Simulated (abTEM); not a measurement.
# Electron beams through BaO along [100]

BaO (space group P6₃/mmc, No. 194), with a = 3.856 Å and c = 6.811 Å. A parallel beam of 200 keV electrons enters along [100]; the intensities behind ever thicker crystals come from a multislice simulation (abTEM), averaged over 3 snapshots of vibrating atoms. Each diffracted beam stands for itself alone; its equivalents by symmetry are as strong.

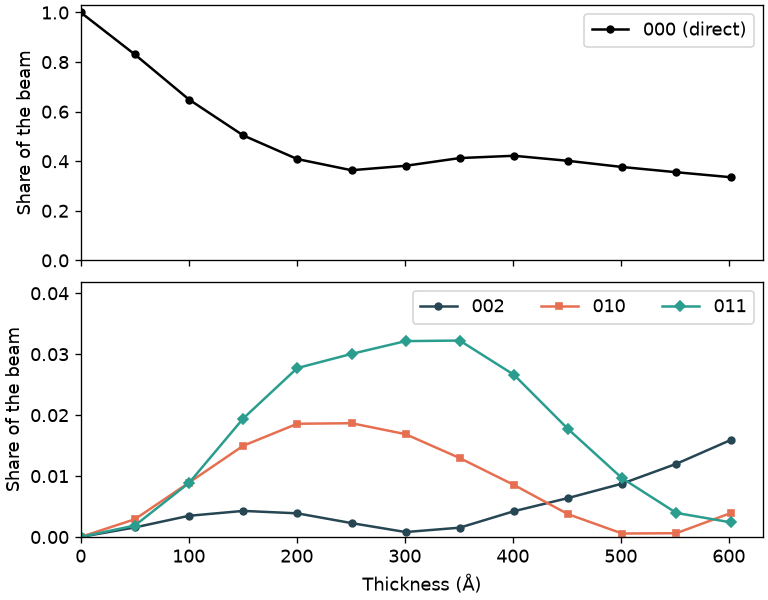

The direct beam weakens to 34 % at 602 Å. The strongest diffracted beam, 011, reaches 3.2 % at 351 Å. The potential includes the change by bonding. With free atoms instead, the largest difference among the thicknesses shown is on 000 at 602 Å: 36.8 instead of 33.5 %. BaO normally takes another structure (Fm3̄m).

The run (abTEM, diffraction pattern, BaO) took 4.2 min on 1 thread of Arm Neoverse N1, shared host.
